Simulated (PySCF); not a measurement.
## Electronic structure of C₈H₉ClSi (SMILES C#C/C=C(\C#C)C[SiH2]CCl) in real space

The calculation's input:

```
{"job": {"kind": "nmr", "xc": "PBE0", "basis": "pcSseg-1"}, "charge": 0, "multiplicity": 1}
C     -3.291374    -1.128657    -1.446565
C     -2.330429    -0.437000    -1.238288
C     -1.199075     0.367780    -1.028019
C     -0.687529     0.634094     0.188251
C     -1.271948     0.100433     1.358308
C     -1.748014    -0.333301     2.372408
C      0.545628     1.458489     0.378427
Si     2.064573     0.342492     0.701135
C      2.119732    -0.961451    -0.697645
Cl     2.323906    -0.128400    -2.263792
H     -4.133225    -1.728751    -1.621759
H     -0.734353     0.778690    -1.915577
H     -2.177369    -0.720890     3.247319
H      0.411967     2.133869     1.224139
H      0.720988     2.065661    -0.510609
H      1.929113    -0.385028     1.966126
H      3.290095     1.140792     0.652046
H      2.955912    -1.648974    -0.602166
H      1.201598    -1.540598    -0.771201
```

Run with:

```sh
OMP_NUM_THREADS=1 python probes_run.py task.json out
```

Geometry: GFN2-xTB.

Computed with PySCF, PBE0/pcSseg-1, SCF density, gas phase, non-relativistic.

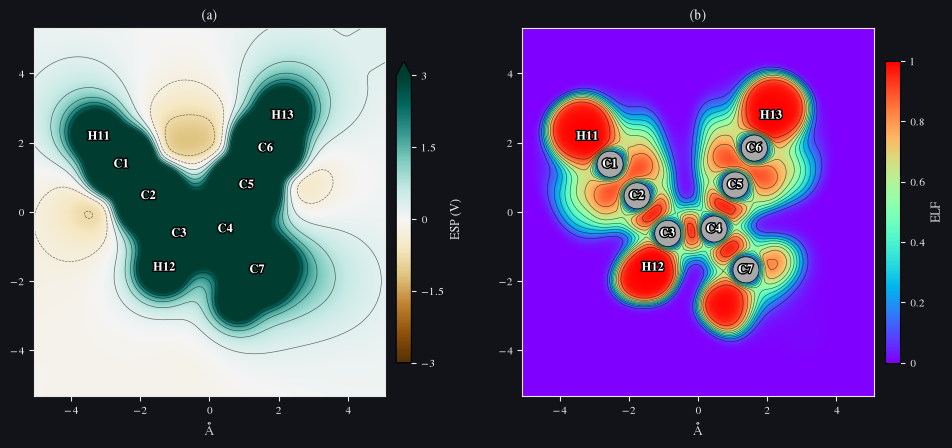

Figure 1. (a) molecular electrostatic potential; (b) ELF on the plane of atoms C3, C4 and C7. Grey discs cover the atomic cores in the ELF map.

Read the bonding off the picture.

Answer. The plane passes through C and H nuclei.
C–C (1.20 Å): the ELF peaks at about 0.85 between the atoms; a multiple bond.
C–H (1.05 Å): the ELF climbs to about 1 towards the hydrogen, as it does in any bond to H: an ordinary covalent bond to hydrogen.
C–C (1.35 Å): the ELF peaks at about 0.95 between the atoms (a covalent bond).
In this plane, outside the dense part of the molecule, the potential is most negative (−1.2 V) near C2.

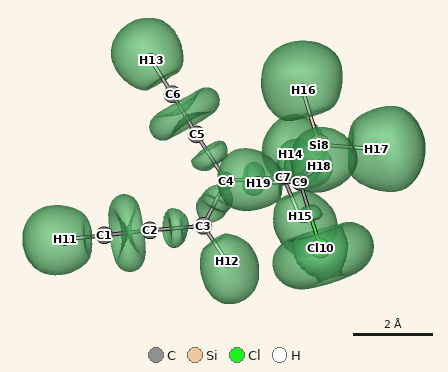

Figure 2. Isosurface of the electron localisation function at 0.8 (green), seen at an oblique angle. Only the valence region is drawn (cores and ρ < 0.01 e/Å³ removed).

Where are the electrons localised?

Answer. At this value the surface marks out six regions between bonded C–C atoms (shared pairs), one region between bonded C–Cl atoms (shared pairs), two regions between bonded C–Si atoms (shared pairs), nine regions around hydrogen nuclei and one ring or bowl of non-bonding electrons around Cl.


 C–Cl (1.79 Å): the ELF peaks at about 0.90 between the atoms (a covalent bond).

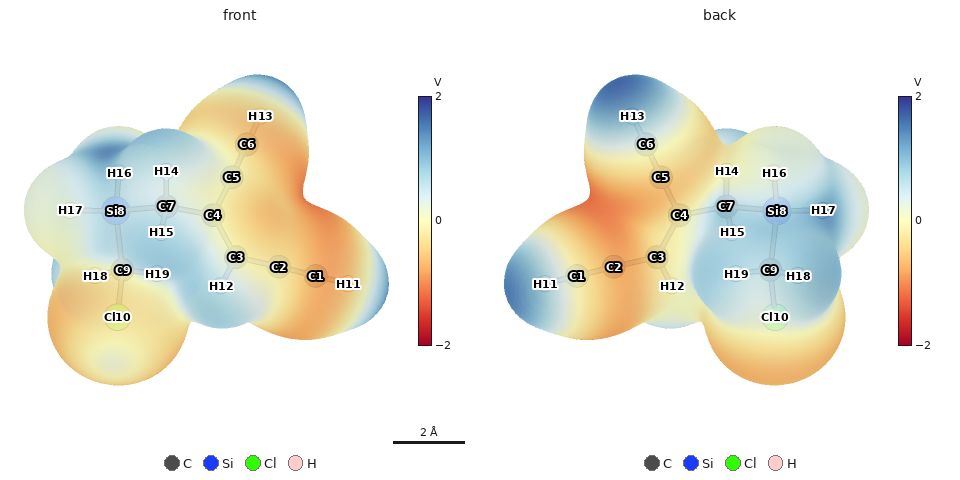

Figure 3. The molecular electrostatic potential painted on the density surface at 0.002 e/bohr³, seen from the front and from behind; red is negative and blue positive.

Where is the surface potential most negative and most positive?

Answer. The most negative region (about −1.1 V, or −25 kcal/mol for a unit charge) lies over C1, C2, C5 and C6, the most positive (about +1.6 V, or +37 kcal/mol for a unit charge) over H13. Cl10 shows a σ-hole: about +0.2 V at the tip opposite its bond, against about −0.4 V, or −9 kcal/mol for a unit charge on its flanks.

The PBE0/pcSseg-1 NMR shielding run behind this (19 atoms in its input) needed 61 s of wall time on one thread of Arm Neoverse V2, with a peak memory of 1.1 GiB. The host was shared with other jobs.
